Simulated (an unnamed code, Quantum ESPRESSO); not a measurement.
# Mo(110) under a row of overlayers, part 4 of 7

Which overlayers raise and which lower the work function of Mo(110), and does electronegativity predict it?

Quantum ESPRESSO 7.5; plane-wave DFT, PBE, GBRV ultrasoft pseudopotentials; geometry by the unnamed code with PAW datasets.

So far. Step 6 (Ground state, Cu overlayer): The message is a late symptom: the SCF loop had diverged, with an estimated accuracy of 3.06e+04 Ry in its last cycle. Step 7 (Geometry from the unnamed code, Au overlayer): The relaxation lowers the energy by 2 meV an atom. Held were the atoms numbered 1, 2 and 3; the forces quoted are those on the free ones.

### 8. Self-consistent run, Au overlayer

Level of this step: plane-wave DFT, PBE, GBRV ultrasoft pseudopotentials (Quantum ESPRESSO 7.5).

Input file Au.esm.in:

```
&control
  prefix = 'Au.esm'
  outdir = './out'
  pseudo_dir = './pseudo'
  calculation = 'scf'
  tprnfor = .true.
/
&system
  ibrav = 0
  nat = 6
  ntyp = 2
  ecutwfc = 40
  ecutrho = 200
  occupations = 'smearing'
  smearing = 'mv'
  degauss = 0.02
  assume_isolated = 'esm'
  esm_bc = 'bc1'
/
&electrons
  conv_thr = 1e-07
  mixing_beta = 0.4
  electron_maxstep = 120
  mixing_mode = 'local-TF'
/
ATOMIC_SPECIES
  Mo  95.9500  mo_pbe_v1.uspp.F.UPF
  Au  196.9666  au_pbe_v1.uspp.F.UPF
CELL_PARAMETERS angstrom
  2.22738636070000 -1.57500000000000 0.00000000000000
  2.22738636070000 1.57500000000000 0.00000000000000
  0.00000000000000 0.00000000000000 27.90954544300000
ATOMIC_POSITIONS crystal
  Mo  0.000000000000 0.000000000000 -0.202190930262
  Mo  0.500000000000 0.500000000000 -0.122383598262
  Mo  0.000000000000 0.000000000000 -0.042576266162
  Mo  0.500000000000 0.500000000000 0.038080765221
  Mo  -0.000000000000 -0.000000000000 0.115994992700
  Au  0.500000000000 0.500000000000 0.202190930262
K_POINTS automatic
  10 10 1 0 0 0
```

Started as:

```sh
$ OMP_NUM_THREADS=1 mpirun -n 4 pw.x -nk 4 -in Au.esm.in > Au.esm.out
```

Log:

```text
[banner, memory and clock lines left out]
Program PWSCF v.7.5 starts

          URL

     Message from routine setup:
     using ibrav=0 with symmetry is DISCOURAGED, use correct ibrav instead

     G-vector sticks info

     bravais-lattice index     =            0
     lattice parameter (alat)  =       5.1551  a.u.
     unit-cell volume          =    1321.4644 (a.u.)^3
     number of atoms/cell      =            6
     number of atomic types    =            2
     number of electrons       =        81.00
     number of Kohn-Sham states=           49
     kinetic-energy cutoff     =      40.0000  Ry
     charge density cutoff     =     200.0000  Ry
     scf convergence threshold =      1.0E-07
     mixing beta               =       0.4000
     number of iterations used =            8  local-TF  mixing
     Exchange-correlation= SLA  PW   PBE  PBE
                           (   1   4   3   4   0   0   0)

     Effective Screening Medium Method
     Boundary Conditions: Vacuum-Slab-Vacuum
     total charge in unit cell        =   0.0000
     grid points for fit at edges     =        4

     celldm(1)=   5.155135  celldm(2)=   0.000000  celldm(3)=   0.000000
     celldm(4)=   0.000000  celldm(5)=   0.000000  celldm(6)=   0.000000

     crystal axes: (cart. coord. in units of alat)
               a(1) = (   0.816497  -0.577350   0.000000 )
               a(2) = (   0.816497   0.577350   0.000000 )
               a(3) = (   0.000000   0.000000  10.230847 )

     reciprocal axes: (cart. coord. in units 2 pi/alat)
               b(1) = (  0.612372 -0.866025  0.000000 )
               b(2) = (  0.612372  0.866025 -0.000000 )
               b(3) = ( -0.000000  0.000000  0.097744 )

     PseudoPot. # 1 for Mo read from file:
     ./pseudo/mo_pbe_v1.uspp.F.UPF
     Pseudo is Ultrasoft + core correction, Zval = 14.0
     Generated by new atomic code, or converted to UPF format
     Using radial grid of  889 points,  6 beta functions with:
                l(1) =   0
                l(2) =   0
                l(3) =   1
                l(4) =   1
                l(5) =   2
                l(6) =   2
     Q(r) pseudized with  6 coefficients,  rinner =    1.000   1.000   1.000
                                                       1.000   1.000

     PseudoPot. # 2 for Au read from file:
     ./pseudo/au_pbe_v1.uspp.F.UPF
     Pseudo is Ultrasoft + core correction, Zval = 11.0
     Generated by new atomic code, or converted to UPF format
     Using radial grid of  985 points,  7 beta functions with:
                l(1) =   0
                l(2) =   0
                l(3) =   1
                l(4) =   1
                l(5) =   2
                l(6) =   2
                l(7) =   3
     Q(r) pseudized with  6 coefficients,  rinner =    1.900   1.900   1.900
                                                       1.900   1.900   1.900
                                                       1.900

     atomic species   valence    mass     pseudopotential
     Mo               14.00    95.95000     Mo( 1.00)
     Au               11.00   196.96660     Au( 1.00)

      4 Sym. Ops. (no inversion) found

   Cartesian axes

     site n.     atom                  positions (alat units)
         1        Mo     tau(   1) = (   0.0000000   0.0000000  -2.0685844  )
         2        Mo     tau(   2) = (   0.8164966   0.0000000  -1.2520878  )
         3        Mo     tau(   3) = (   0.0000000   0.0000000  -0.4355913  )
         4        Mo     tau(   4) = (   0.8164966   0.0000000   0.3895985  )
         5        Mo     tau(   5) = (   0.0000000   0.0000000   1.1867270  )
         6        Au     tau(   6) = (   0.8164966   0.0000000   2.0685844  )

     number of k points=    31  Marzari-Vanderbilt smearing, width (Ry)=  0.0200
                       cart. coord. in units 2pi/alat
        k(    1) = (   0.0000000   0.0000000   0.0000000), wk =   0.0200000
        k(    2) = (   0.0612372   0.0866025   0.0000000), wk =   0.0800000
        k(    3) = (   0.1224745   0.1732051   0.0000000), wk =   0.0800000
        k(    4) = (   0.1837117   0.2598076   0.0000000), wk =   0.0800000
        k(    5) = (   0.2449490   0.3464102   0.0000000), wk =   0.0800000
        k(    6) = (  -0.3061862  -0.4330127   0.0000000), wk =   0.0400000
        k(    7) = (   0.1224745  -0.0000000   0.0000000), wk =   0.0400000
        k(    8) = (   0.1837117   0.0866025   0.0000000), wk =   0.0800000
        k(    9) = (   0.2449490   0.1732051   0.0000000), wk =   0.0800000
        k(   10) = (   0.3061862   0.2598076   0.0000000), wk =   0.0800000
        k(   11) = (  -0.2449490  -0.5196152   0.0000000), wk =   0.0800000
        k(   12) = (  -0.1837117  -0.4330127   0.0000000), wk =   0.0800000
        k(   13) = (  -0.1224745  -0.3464102   0.0000000), wk =   0.0800000
        k(   14) = (  -0.0612372  -0.2598076   0.0000000), wk =   0.0800000
        k(   15) = (   0.0000000  -0.1732051   0.0000000), wk =   0.0400000
        k(   16) = (   0.2449490  -0.0000000   0.0000000), wk =   0.0400000
        k(   17) = (   0.3061862   0.0866025   0.0000000), wk =   0.0800000
        k(   18) = (   0.3674235   0.1732051   0.0000000), wk =   0.0800000
        k(   19) = (  -0.1837117  -0.6062178   0.0000000), wk =   0.0800000
        k(   20) = (  -0.1224745  -0.5196152   0.0000000), wk =   0.0800000
        k(   21) = (  -0.0612372  -0.4330127   0.0000000), wk =   0.0800000
        k(   22) = (   0.0000000  -0.3464102   0.0000000), wk =   0.0400000
        k(   23) = (   0.3674235   0.0000000   0.0000000), wk =   0.0400000
        k(   24) = (   0.4286607   0.0866025   0.0000000), wk =   0.0800000
        k(   25) = (  -0.1224745  -0.6928203   0.0000000), wk =   0.0800000
        k(   26) = (  -0.0612372  -0.6062178   0.0000000), wk =   0.0800000
        k(   27) = (  -0.0000000  -0.5196152   0.0000000), wk =   0.0400000
        k(   28) = (   0.4898979  -0.0000000   0.0000000), wk =   0.0400000
        k(   29) = (  -0.0612372  -0.7794229   0.0000000), wk =   0.0800000
        k(   30) = (   0.0000000  -0.6928203   0.0000000), wk =   0.0400000
        k(   31) = (  -0.6123724   0.0000000   0.0000000), wk =   0.0200000

     Dense  grid:    63255 G-vectors     FFT dimensions: (  24,  24, 240)

     Smooth grid:    45091 G-vectors     FFT dimensions: (  24,  24, 216)

     Check: negative core charge=   -0.000005

     Initial potential from superposition of free atoms

     starting charge      80.9946, renormalised to      81.0000

     negative rho (up, down):  3.650E-03 0.000E+00
     Starting wfcs are   74 randomized atomic wfcs

[...]
k =-0.1225-0.5196 0.0000 (  5651 PWs)   bands (ev):

   -65.9282 -65.8927 -65.8713 -65.7980 -65.6857 -40.6569 -40.6213 -40.5577
   -40.4292 -40.2984 -40.0780 -40.0362 -40.0296 -39.9848 -39.8924 -39.7939
   -39.7190 -39.6355 -39.6017 -39.5519 -10.4259 -10.1445  -9.3933  -9.0780
    -9.0134  -8.6750  -8.6461  -8.4640  -8.3423  -7.9403  -7.8635  -7.6731
    -7.5145  -7.0691  -6.7890  -6.3922  -6.3681  -6.1722  -5.3586  -5.2477
    -4.8852  -4.6620  -3.9891  -3.3910  -3.0408  -2.8976  -2.5924  -2.4935
    -2.1466

          k =-0.0612-0.4330 0.0000 (  5674 PWs)   bands (ev):

   -65.9553 -65.9196 -65.8970 -65.8241 -65.7117 -40.5520 -40.5223 -40.4043
   -40.3058 -40.1583 -40.0627 -40.0144 -39.9623 -39.9574 -39.8653 -39.7858
   -39.7308 -39.6350 -39.6111 -39.5574 -10.3840  -9.9576  -9.2952  -8.8719
    -8.8502  -8.8041  -8.7143  -8.3752  -8.0100  -7.9024  -7.8749  -7.6548
    -7.4278  -7.0807  -6.6773  -6.4982  -6.4258  -6.3614  -6.0438  -5.6059
    -5.2417  -4.7869  -4.3552  -3.7551  -3.3849  -2.9769  -2.6362  -2.5717
    -2.4460

          k = 0.0000-0.3464 0.0000 (  5678 PWs)   bands (ev):

   -66.0094 -65.9648 -65.9228 -65.8491 -65.7453 -40.4769 -40.4685 -40.3337
   -40.2522 -39.9717 -39.9382 -39.9109 -39.8855 -39.8229 -39.7544 -39.7397
   -39.6468 -39.6043 -39.5784 -39.5370 -10.5578 -10.1190  -9.5740  -9.2538
    -9.0919  -8.8245  -8.4912  -8.2210  -7.9222  -7.8424  -7.6783  -7.5790
    -7.5361  -7.0330  -7.0207  -6.9833  -6.8718  -6.5605  -6.2426  -6.1387
    -5.5349  -5.3938  -4.5625  -4.2757  -3.6042  -3.1282  -2.8860  -2.5876
    -2.5415

          k = 0.3674 0.0000 0.0000 (  5596 PWs)   bands (ev):

   -65.9933 -65.9322 -65.8558 -65.7694 -65.6860 -40.4663 -40.3713 -40.3358
   -40.3042 -40.1789 -40.1319 -40.0864 -40.0609 -39.9701 -39.9077 -39.8832
   -39.7162 -39.6472 -39.6419 -39.4841 -10.7649  -9.9781  -9.5877  -9.3261
    -9.0893  -8.8156  -8.7582  -8.6864  -8.5050  -8.3232  -8.2978  -7.9420
    -7.6893  -7.2656  -7.1435  -6.4855  -6.3460  -5.2208  -5.0582  -4.8675
    -4.7336  -4.5700  -4.4753  -4.0842  -3.9907  -3.8182  -3.6270  -3.3512
    -3.0733

          k = 0.4287 0.0866 0.0000 (  5650 PWs)   bands (ev):

   -65.9548 -65.8974 -65.8288 -65.7460 -65.6584 -40.5555 -40.4992 -40.4517
   -40.4080 -40.3024 -40.2071 -40.1629 -40.0831 -40.0756 -39.9444 -39.8793
   -39.7660 -39.6994 -39.6211 -39.4987 -10.7309 -10.1604  -9.5319  -9.3658
    -9.2520  -9.1469  -8.9169  -8.7784  -8.6685  -8.3514  -8.2668  -7.8816
    -7.6218  -7.4076  -6.8734  -6.2949  -6.0349  -5.3378  -4.8598  -4.7306
    -4.4694  -4.3452  -4.2604  -3.7982  -3.6745  -3.0155  -2.6997  -2.3569
    -2.3153

          k =-0.1225-0.6928 0.0000 (  5666 PWs)   bands (ev):

   -65.9240 -65.8735 -65.8192 -65.7419 -65.6462 -40.6356 -40.5917 -40.5494
   -40.4479 -40.3389 -40.2216 -40.2016 -40.1567 -40.0752 -39.9935 -39.8881
   -39.7684 -39.7241 -39.6004 -39.5489 -10.5301 -10.1938  -9.4115  -9.2547
    -9.2089  -9.1110  -8.8418  -8.6949  -8.5568  -8.3344  -8.3217  -7.8399
    -7.7503  -7.6106  -7.0182  -6.3478  -5.9895  -5.0773  -4.9574  -4.7872
    -4.2810  -4.1916  -3.7974  -3.6914  -3.3124  -3.1039  -2.4452  -2.1966
    -1.7570

          k =-0.0612-0.6062 0.0000 (  5665 PWs)   bands (ev):

   -65.9108 -65.8689 -65.8332 -65.7598 -65.6542 -40.5675 -40.5490 -40.5254
   -40.4137 -40.3274 -40.2474 -40.2267 -40.1496 -40.1155 -40.0027 -39.9223
   -39.7766 -39.6933 -39.6214 -39.6039 -10.2016  -9.9708  -9.4268  -9.0223
    -8.9897  -8.7701  -8.5871  -8.5623  -8.3881  -8.3129  -8.1440  -7.7216
    -7.5942  -7.3915  -7.0829  -6.6101  -6.4096  -5.7325  -5.0006  -4.9176
    -4.7017  -4.1512  -3.5943  -3.1961  -2.9756  -2.9115  -2.4637  -2.3681
    -1.7656

          k =-0.0000-0.5196 0.0000 (  5660 PWs)   bands (ev):

   -65.9206 -65.8856 -65.8655 -65.7920 -65.6793 -40.5177 -40.4876 -40.3678
   -40.3518 -40.2739 -40.2488 -40.1661 -40.0639 -40.0489 -39.9518 -39.9384
   -39.7525 -39.7211 -39.6339 -39.6124 -10.0025  -9.6097  -9.3895  -9.0050
    -8.9999  -8.4881  -8.4700  -8.3555  -8.3299  -8.0393  -8.0014  -7.5592
    -7.4514  -7.0678  -7.0173  -6.5544  -6.2860  -6.1416  -5.5260  -5.3818
    -5.2978  -4.4540  -3.7235  -3.5529  -2.9835  -2.9296  -2.6138  -2.5730
    -2.5114

          k = 0.4899-0.0000 0.0000 (  5644 PWs)   bands (ev):

   -65.9290 -65.8713 -65.8020 -65.7188 -65.6319 -40.6937 -40.6023 -40.4693
   -40.3714 -40.3218 -40.3039 -40.2351 -40.1827 -40.1599 -39.9994 -39.8833
   -39.8287 -39.7607 -39.6279 -39.4821 -11.0791 -10.3722  -9.8849  -9.7986
    -9.6438  -9.4548  -9.2827  -8.9387  -8.8858  -8.7048  -7.8628  -7.6882
    -7.5617  -6.7291  -6.5997  -6.5230  -5.4913  -5.1479  -4.4454  -4.2076
    -3.8991  -3.4476  -3.3788  -3.3500  -2.5863  -2.2645  -2.0799  -1.9978
    -1.4323

          k =-0.0612-0.7794 0.0000 (  5676 PWs)   bands (ev):

   -65.9099 -65.8551 -65.7917 -65.7110 -65.6208 -40.7549 -40.6583 -40.5207
   -40.4084 -40.3584 -40.3169 -40.2808 -40.2262 -40.1599 -40.0274 -39.9154
   -39.8239 -39.7828 -39.6139 -39.5005 -11.0648 -10.4246  -9.8659  -9.7522
    -9.7479  -9.4420  -9.2732  -9.0757  -8.9310  -8.6834  -7.8914  -7.7970
    -7.6208  -7.0648  -6.7222  -6.0565  -5.6574  -4.5507  -4.4896  -3.8799
    -3.6156  -3.5299  -3.2224  -3.1443  -2.2948  -2.0944  -1.8145  -1.4285
    -1.2522

          k = 0.0000-0.6928 0.0000 (  5686 PWs)   bands (ev):

   -65.9037 -65.8544 -65.8029 -65.7264 -65.6294 -40.6869 -40.5906 -40.4500
   -40.4303 -40.3974 -40.3253 -40.2449 -40.2296 -40.2262 -40.0333 -39.9558
   -39.8262 -39.7319 -39.6029 -39.5566 -10.7021 -10.2365  -9.5121  -9.4635
    -9.3298  -9.2607  -8.9839  -8.7861  -8.7623  -8.2632  -7.9622  -7.8577
    -7.7751  -7.3611  -7.2951  -6.3044  -6.1630  -5.2120  -4.4047  -4.0404
    -4.0010  -3.1601  -3.1000  -2.9672  -2.5710  -2.3028  -2.1421  -2.0576
    -2.0300

          k =-0.6124 0.0000 0.0000 (  5670 PWs)   bands (ev):

   -65.9043 -65.8479 -65.7813 -65.6993 -65.6111 -40.8145 -40.7117 -40.5593
   -40.4256 -40.3509 -40.3349 -40.3140 -40.2286 -40.1419 -40.0432 -39.8711
   -39.8697 -39.8035 -39.6217 -39.4813 -11.2672 -10.5414 -10.1105  -9.9968
    -9.9147  -9.6639  -9.5401  -9.0510  -9.0357  -8.9524  -7.8392  -7.7553
    -7.5850  -6.8358  -6.1275  -6.0021  -5.2489  -4.3651  -4.3106  -4.2251
    -3.4964  -3.3494  -3.1277  -2.8816  -1.6913  -1.6739  -1.1407  -0.8359
    -0.6693

     the Fermi energy is    -4.8123 ev

!    total energy              =    -811.54133863 Ry
     estimated scf accuracy    <       0.00000005 Ry
     smearing contrib. (-TS)   =      -0.00115983 Ry
     internal energy E=F+TS    =    -811.54017880 Ry

     The total energy is F=E-TS. E is the sum of the following terms:
     one-electron contribution =   26959.47541530 Ry
     hartree contribution      =  -13497.69119255 Ry
     xc contribution           =    -158.86255043 Ry
     ewald contribution        =  -14114.46185111 Ry

     convergence has been achieved in  30 iterations

     negative rho (up, down):  3.691E-03 0.000E+00

     Forces acting on atoms (cartesian axes, Ry/au):

     atom    1 type  1   force =     0.00000000    0.00000000    0.02152744
     atom    2 type  1   force =     0.00000000    0.00000000   -0.02580909
     atom    3 type  1   force =     0.00000000    0.00000000    0.00485922
     atom    4 type  1   force =     0.00000000    0.00000000    0.00041773
     atom    5 type  1   force =     0.00000000    0.00000000   -0.00103392
     atom    6 type  2   force =     0.00000000    0.00000000   -0.00052521

     Total force =     0.033980     Total SCF correction =     0.001299

     XML data file, charge density, pseudopotentials, collected wavefunctions

Note: The following floating-point exceptions are signalling: IEEE_DIVIDE_BY_ZERO IEEE_UNDERFLOW_FLAG
Note: The following floating-point exceptions are signalling: IEEE_DIVIDE_BY_ZERO IEEE_UNDERFLOW_FLAG
Note: The following floating-point exceptions are signalling: IEEE_DIVIDE_BY_ZERO IEEE_UNDERFLOW_FLAG
Note: The following floating-point exceptions are signalling: IEEE_DIVIDE_BY_ZERO IEEE_UNDERFLOW_FLAG
```

This step gave:

* free energy: -11041.5824 eV
* Fermi energy: -4.812 eV
* vacuum line at the lower end of the cell, over the Fermi level: 4.696 eV
* vacuum line at the upper end of the cell, over the Fermi level: 4.929 eV

The potential energy, planar mean oscillates, so the rows of the table below give means over windows of 2.27 Å about each position, cut where the curve ends. Its maxima inside the range that stand out by 2 % of the span (Å: eV): -4.5: -2.11, -2.3: -2.27, -0.1: -2.13, 2.2: -2.73, 4.5: -0.448. Its minima: -5.7: -34.0, -3.4: -34.5, -1.2: -34.6, 1.1: -34.6, 3.3: -34.4, 5.2: -3.08.

Electrostatic potential energy of an electron; zero at the Fermi level. Table of potential energy, planar mean by z; means over each step:

```csv
z (Å),"potential energy, planar mean (eV)"
-12.81,4.70
-10.54,4.69
-8.28,4.33
-6.01,-14.7
-3.74,-16.0
-1.47,-16.1
0.80,-16.0
3.07,-16.0
5.34,-2.09
7.61,3.90
9.88,4.93
12.15,4.93
```

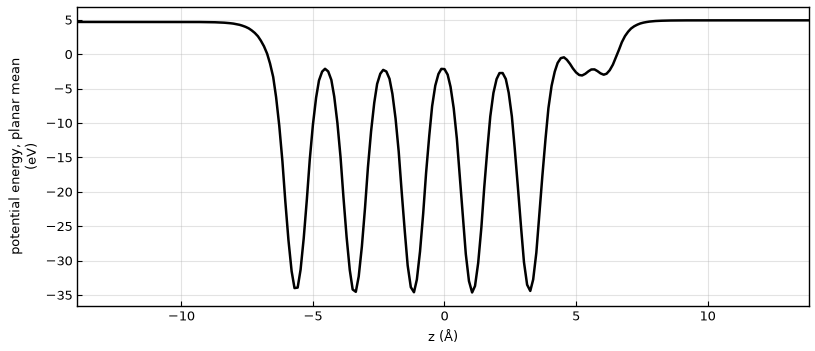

Potential energy, planar mean against z.

The covered face stands at 4.93 eV against 4.57 eV when clean.

Inside the slab this potential holds the local part of the pseudopotentials, which can be repulsive at the nuclei; only its value in the vacuum has a meaning of its own.

(Part 4 of 7 ends here.)

[Logs are printed without paths, hosts, clocks, repeated set-up lines and the standing remarks that a program may print on its own settings, such as how far it seeks lower states.]

[Hosts, paths, dates, database ids (printed as entryN), source tags and the programs' standing remarks are cut or masked in the printed files.]

[Maps of the electrostatic potential energy from the unnamed code leave out the sawtooth potential of an applied field or a dipole correction, so their vacuum need not be flat; planar profiles and work functions include it.]
